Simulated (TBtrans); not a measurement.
# Electron transmission: three Al atoms in a Si chain

The transmission of three Al atoms in a Si chain, at zero bias (PBE in SIESTA and TBtrans, DZP basis). The grey steps count the channels that the perfect lead has open at each energy, the most that could pass. The atoms stand where they were built, without relaxation. Both spins are treated alike.

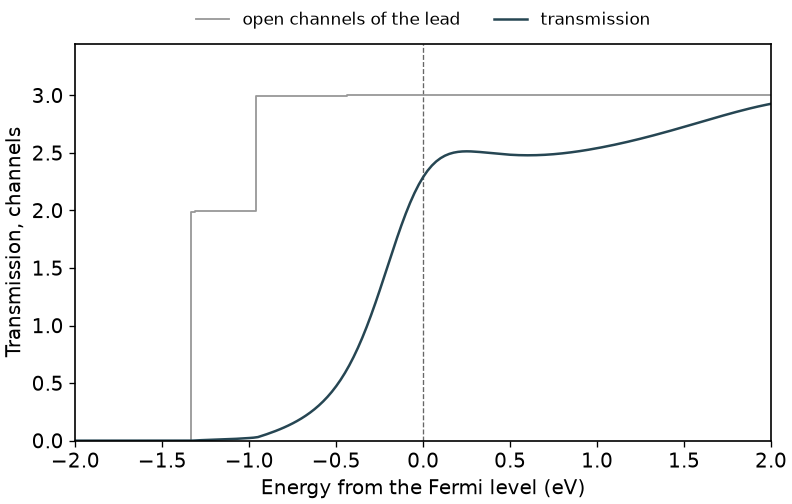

At the Fermi level the lead offers three channels for each spin, of which 2.29 get through. That makes a conductance of 2.29 G₀ (G₀ = 2e²/h). The leads are straight, evenly spaced chains, which a free chain of such atoms needn't be.

Values given without a source come from calculations.

Measured cost: 2.4 s on 2 MPI ranks of Intel Xeon Platinum 8559C (Emerald Rapids), shared host (TBtrans, transmission, PBE, AlSi4, 15 atoms, k-mesh 1×1×2, basis DZP, transverse mesh 1×1). The earlier runs whose files it reads are not counted.
